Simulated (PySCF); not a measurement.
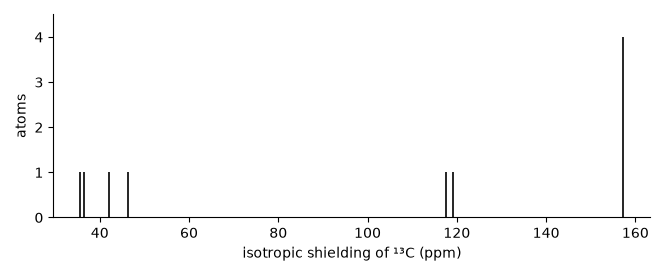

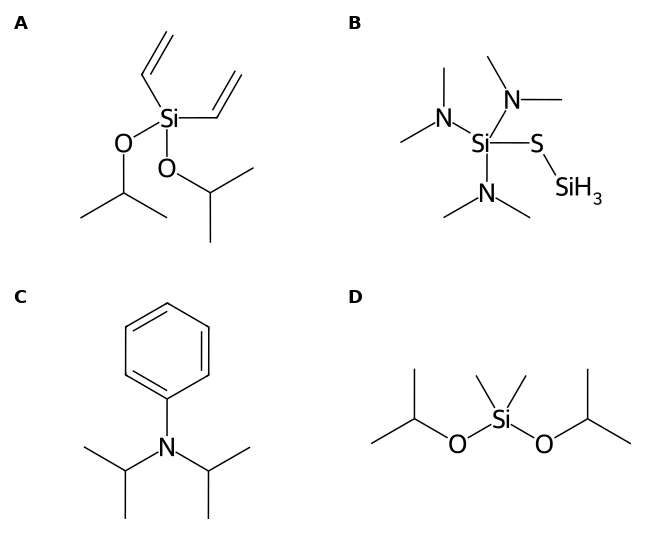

The sticks are computed shieldings of one of the molecules, for one fixed geometry (PBE0-D3(BJ)/def2-SVP) with near-equal lines merged to their mean. Low shielding means a high chemical shift. Method: GIAO PBE0/pcSseg-1 NMR shielding, non-relativistic, gas phase (PySCF 2.14.0).

### Which molecule gives this pattern?

A, `C=C[Si](C=C)(OC(C)C)OC(C)C`. Its 10 C atoms give lines at 35.6, 36.4, 42.0, 46.4, 117.5, 119.1, 157.3 (4 atoms) ppm.

Cost: 4 timed runs behind this (PBE0/pcSseg-1 NMR shielding) took 52 s to 2.7 min of wall time each, on 2 threads of various AMD EPYC and Intel Xeon processors. Shared hosts.
